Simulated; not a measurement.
# Band structure of 1T-CdI₂ bilayer in an electric field

1T-CdI₂ bilayer, with a = 4.243 Å in the plane. A PBE calculation by the program (a plane-wave cutoff of 420 eV and 12 × 12 × 1 k-points). The field stands at right angles to the layer. Each panel has its zero at its own valence-band top.

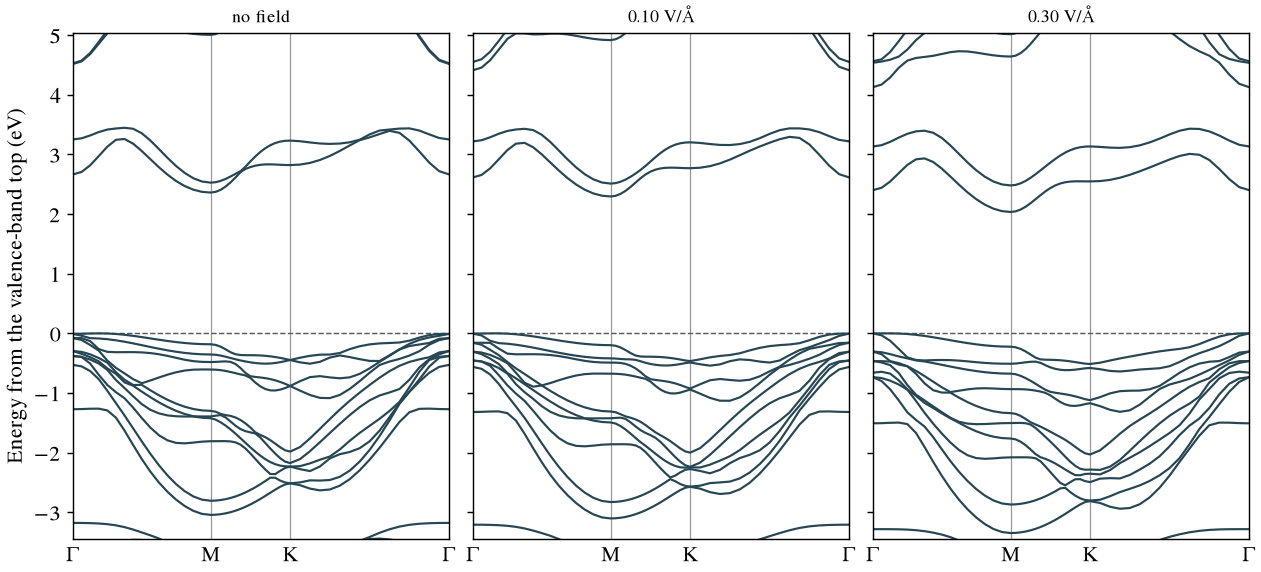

```
   field  gap on the path (eV)  smallest vertical gap (eV)                                     valence top  conduction bottom
no field                  2.36                        2.54  between Γ and M (about 19 % of the way from Γ)                  M
0.10 V/Å                  2.30                        2.49  between Γ and M (about 19 % of the way from Γ)                  M
0.30 V/Å                  2.04                        2.26                                               Γ                  M
```

The gap on this path is largest with no field, 2.36 eV, and smallest with 0.30 V/Å, 2.04 eV. Gaps from PBE tend to fall short of measured ones, often by a third or more. Spin–orbit coupling is left out.

Measured cost of the runs behind these results (PBE-D3(BJ), CdI2, 6 atoms, k-mesh 12×12×1, cutoff 420 eV), all on 4 threads of Intel Xeon at 2.50GHz (Skylake/Cascade Lake), shared host:

| run | runs | wall time |
| --- | --- | --- |
| SCF, bands and DOS | 1 | 63 s |
| SCF and bands | 2 | 62 s each |
